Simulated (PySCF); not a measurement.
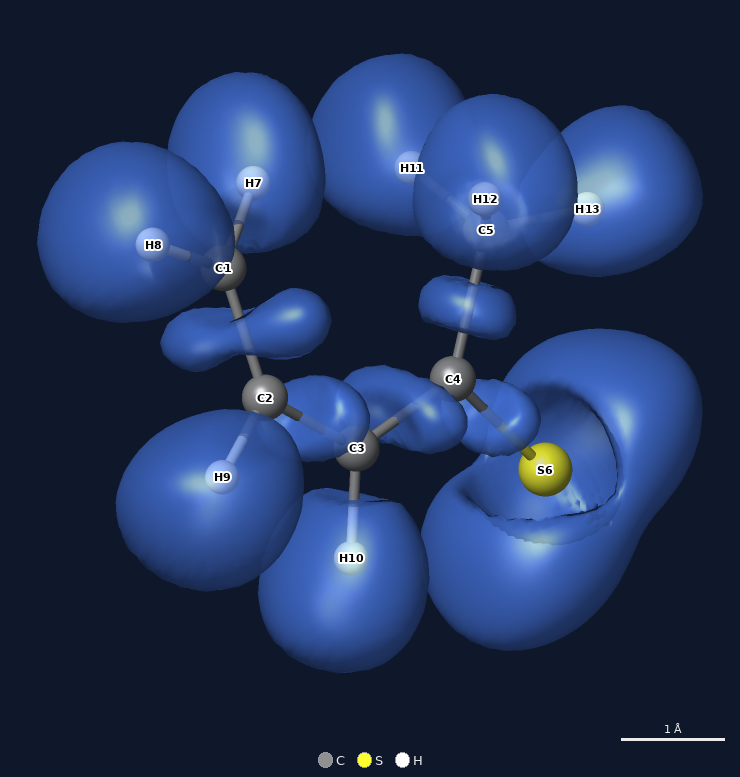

Figure. C5H7S (SMILES [CH2]/C=C\C(C)=S) (doublet). Isosurface of the electron localisation function at 0.8 (blue), seen at an oblique angle. Core shells and regions of very low density are left out.

Geometry: GFN2-xTB.

These are results of UKS B3LYP, pcH-1 on C H S, non-relativistic, mean-field spin-orbit, GIAO in PySCF 2.14.0, density-fitted response routines, not measurements.

```yaml
atoms:
  - { symbol: C, position_ang: [1.5118, -0.6522, 0.9099] }
  - { symbol: C, position_ang: [1.3727, 0.5569, 0.3480] }
  - { symbol: C, position_ang: [0.3589, 1.0101, -0.5518] }
  - { symbol: C, position_ang: [-0.8919, 0.4990, -0.7805] }
  - { symbol: C, position_ang: [-1.4913, -0.6639, -0.0602] }
  - { symbol: S, position_ang: [-1.8684, 1.2609, -1.9521] }
  - { symbol: H, position_ang: [0.8569, -1.4779, 0.7040] }
  - { symbol: H, position_ang: [2.3377, -0.8550, 1.5705] }
  - { symbol: H, position_ang: [2.1345, 1.2992, 0.5583] }
  - { symbol: H, position_ang: [0.6075, 1.9070, -1.1053] }
  - { symbol: H, position_ang: [-1.1327, -1.5982, -0.4932] }
  - { symbol: H, position_ang: [-1.2260, -0.6416, 0.9954] }
  - { symbol: H, position_ang: [-2.5742, -0.6440, -0.1606] }
```

### Where are the electrons localised?

The surface consists of four regions between bonded C–C atoms (shared pairs), one region between bonded C–S atoms (shared pairs), seven regions around hydrogen nuclei and one ring or bowl of non-bonding electrons around S. Profiles from the grid: C–C (1.34 Å): the ELF peaks at about 0.95 between the atoms: a multiple bond. C–S (1.70 Å): the ELF peaks at about 0.90 between the atoms: a covalent bond.

Timing: the PySCF run behind this (13 atoms in its input) took 39 s on one thread of Arm Neoverse V2, with a peak memory of 0.9 GiB. The host was shared with other jobs, which can slow a run.
